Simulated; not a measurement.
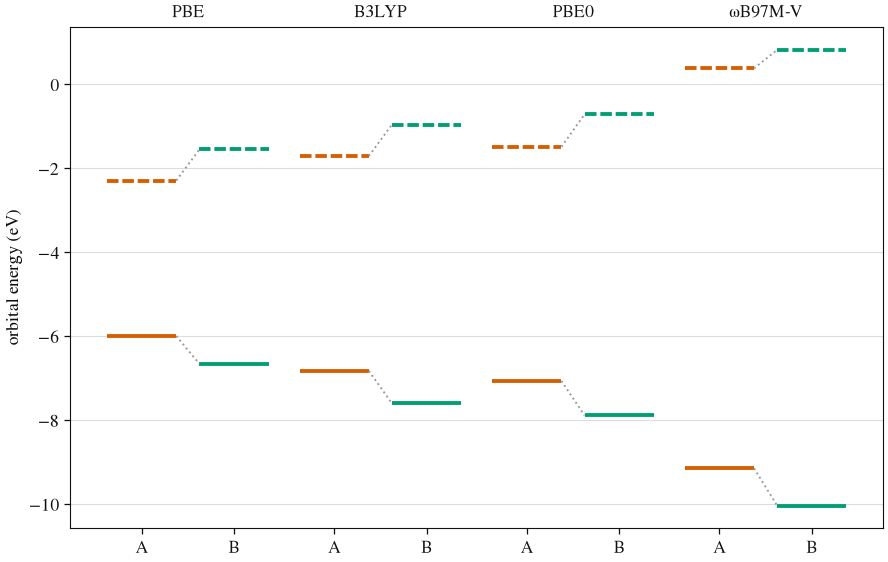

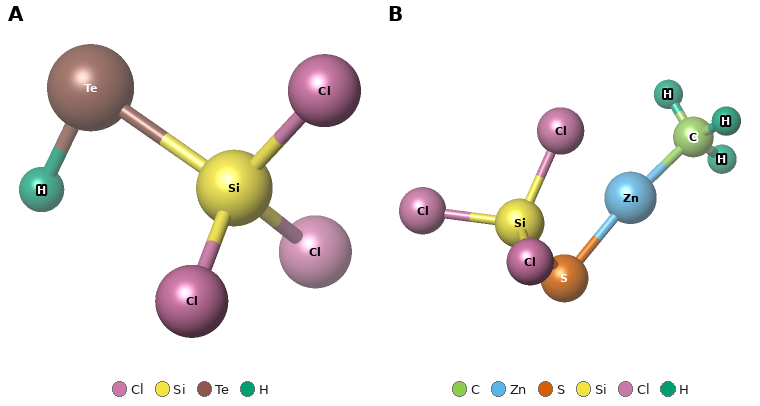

One change: A, SiHTeCl₃ (SMILES Cl[Si](Cl)(Cl)[TeH]), becomes B, CH₃Cl₃SSiZn (SMILES [CH3][Zn][S][Si](Cl)(Cl)Cl). TeH on Si is replaced by CH₃SZn (bound through S). HOMO (solid) and LUMO (dashed) computed in def2-TZVPP at PBE0-D4/def2-TZVP geometries, both minima by their frequencies, gas phase. Empty levels above zero depend strongly on the basis.

> What does the change do to HOMO and LUMO?

PBE: the HOMO falls by 0.67 eV, the LUMO rises by 0.74 eV, and the separation goes from 3.70 to 5.11 eV. B3LYP: the HOMO falls by 0.78 eV, the LUMO rises by 0.75 eV, and the separation goes from 5.12 to 6.64 eV. PBE0: the HOMO falls by 0.82 eV, the LUMO rises by 0.77 eV, and the separation goes from 5.58 to 7.18 eV. ωB97M-V: the HOMO falls by 0.89 eV, the LUMO rises by 0.44 eV, and the separation goes from 9.53 to 10.86 eV.

> Do the functionals agree on the effect?

They agree on the direction for both levels; the HOMO shift lies between −0.89 and −0.67 eV and the LUMO shift between 0.44 and 0.77 eV, while the separations themselves differ by up to 5.8 eV between functionals.

Note: core potentials past krypton; spin-orbit coupling is left out, and with Te it can shift these values; one conformer of each flexible molecule.
